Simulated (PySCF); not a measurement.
# C₈H₆NO (SMILES [H]/N=C\c1cccc([C]=O)c1) (doublet): what the fields show

```xyz
16

N    -3.2641   -0.5774    0.1753
C    -2.1041   -1.0209   -0.0220
C    -0.8199   -0.3036   -0.0094
C    -0.7596    1.0931    0.1317
C     0.4735    1.7391    0.1385
C     1.6461    1.0455    0.0182
C     1.6174   -0.3848   -0.1223
C     2.7438   -1.0923   -0.2363
O     3.7260   -1.7137   -0.3374
C     0.3403   -1.0337   -0.1380
H    -3.3220    0.4212    0.3721
H    -2.0343   -2.0870   -0.2268
H    -1.6657    1.6711    0.2258
H     0.5067    2.8135    0.2412
H     2.6006    1.5459    0.0249
H     0.3077   -2.1071   -0.2471
```

Geometry: GFN2-xTB.

The calculation used PySCF 2.14.0, density-fitted response routines, UKS B3LYP, pcH-1 on C H N O, non-relativistic, mean-field spin-orbit, GIAO.

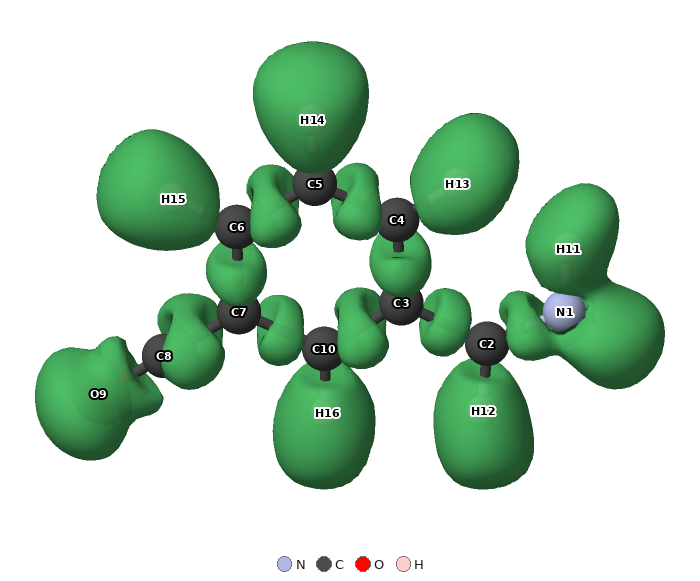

Figure 1. Isosurface of the ELF at 0.75 (green), seen at a tilt. Only the valence region is drawn (cores and ρ < 0.01 e/Å³ removed).

**Describe the localisation domains.**

The surface consists of eight regions between bonded C–C atoms (shared pairs), five regions around hydrogen nuclei, one region on O in which the atom's valence shell and bonds are merged and one joined region spread over several atoms (H, N), in which their bonds and any lone pairs are merged. Profiles from the grid: C–O (1.17 Å): the ELF peaks at about 0.85 between the atoms: a short, multiple covalent bond. C–N (1.26 Å): the ELF peaks at about 0.90 between the atoms; a multiple bond.

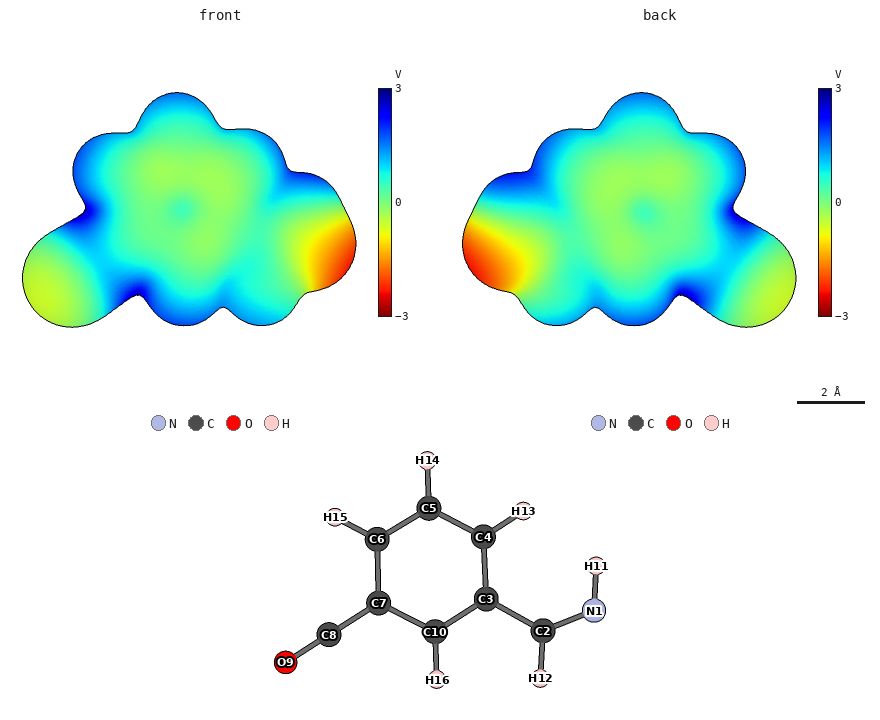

Figure 2. The molecular electrostatic potential painted on the density surface at 0.004 e/bohr³, seen from the front and from behind; red is negative and blue positive. The bare structure is drawn below in the same view.

**Which sites attract a positive test charge, and which a negative one?**

A positive charge is drawn to the negative regions and a negative charge to the positive ones. The most negative region (about −2.3 V) lies over N1, the most positive (about +2.6 V) over C8. N1 is a likely acceptor of a hydrogen bond.

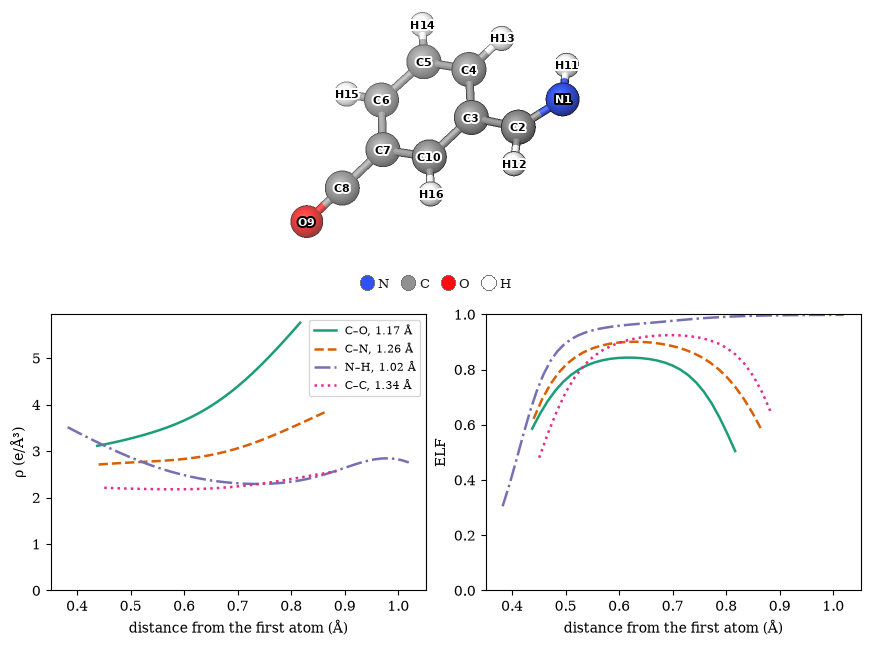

Figure 3. Total electron density and electron localisation function along straight lines between neighbouring atoms. The curves leave out the atomic cores. The structure is drawn too.

**Compare the contacts.**

C–O (1.17 Å): ρ is about 3.6 e/Å³ halfway; the ELF peaks at about 0.85 between the atoms (a short, multiple covalent bond).
C–N (1.26 Å): ρ at the midpoint is about 2.9 e/Å³; the ELF peaks at about 0.90 between the atoms: a multiple bond.
N–H (1.02 Å): ρ is about 2.8 e/Å³ halfway; the ELF climbs to about 1 towards the hydrogen, as it does in any bond to H (an ordinary covalent bond to hydrogen).
C–C (1.34 Å): ρ at the midpoint is about 2.2 e/Å³; the ELF peaks at about 0.90 between the atoms (a multiple bond).

Timing: the PySCF run behind this (16 atoms in its input) took 1.7 min (wall time) on one thread of Intel Xeon Platinum 8488C, with a peak memory of 0.96 GiB. The host was shared with other jobs.
